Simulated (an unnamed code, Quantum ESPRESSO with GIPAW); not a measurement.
# The ¹¹B spectrum of K₆B₈O₁₅ glass and what it is made of

Borate glass of composition K₆B₈O₁₅, as a cell of 29 atoms that classical molecular dynamics quenched from the melt and PBE relaxed. GIPAW shieldings (PBE, Quantum ESPRESSO) of its 8 B atoms became shifts by a line fitted to 4 measured values of crystals (zero: BF₃·OEt₂), with a scatter of 0.2 ppm, and field gradients by the unnamed code gave the quadrupolar shapes. The spectrum is drawn for fast spinning at 9.4 T, each atom's line broadened by 1.5 ppm. The legend counts the atoms of each kind, where the number in square brackets is that of bonded anions.

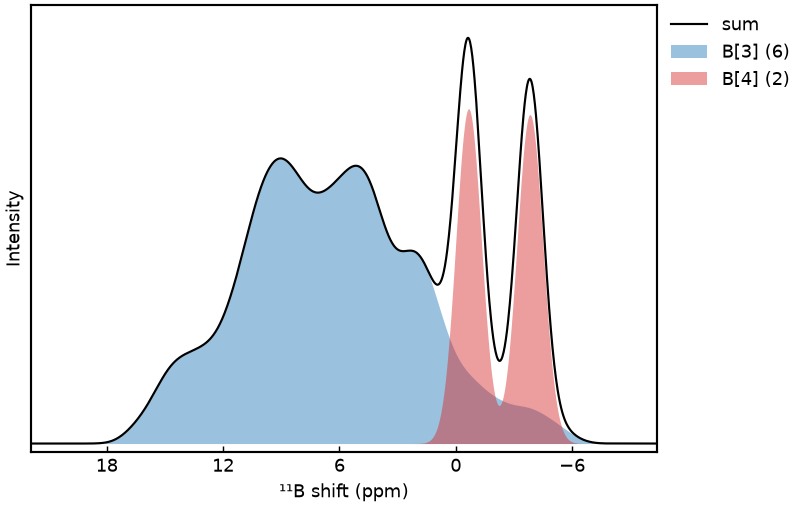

On average the isotropic shift is 15.2 ppm for B[3] and −1.9 ppm for B[4]. Each atom has its own shift. A real glass has so many that they merge into a smooth band; with 8 atoms single humps mean little. At 9.4 T the second-order quadrupolar effect moves the lines to the right of these isotropic shifts, by 6.6 ppm on average, and gives them a tail; both fall with the square of the field. With so few atoms and so fast a quench the model tells how the surroundings show in the spectrum, not how common each is in a real glass.

Values given without a source come from calculations.

Wall times in the study that this comes from, which may hold more runs than are used here (PBE, K6B8O15, 29 atoms, k-mesh 2×2×2), on shared hosts:

| program | run | cutoff | hardware | wall time |
| --- | --- | --- | --- | --- |
| unnamed code | cell relaxation | 420 eV | 4 threads of Arm Neoverse V1 | 4.1 min |
| unnamed code | SCF and fields at the nuclei | 420 eV | 4 threads of Arm Neoverse V1 | 13 s |

Each time is that of one step. Some steps read the files of earlier runs, which need not all be listed here.

[This study's Quantum ESPRESSO runs used a patched development version (8.0dev).]
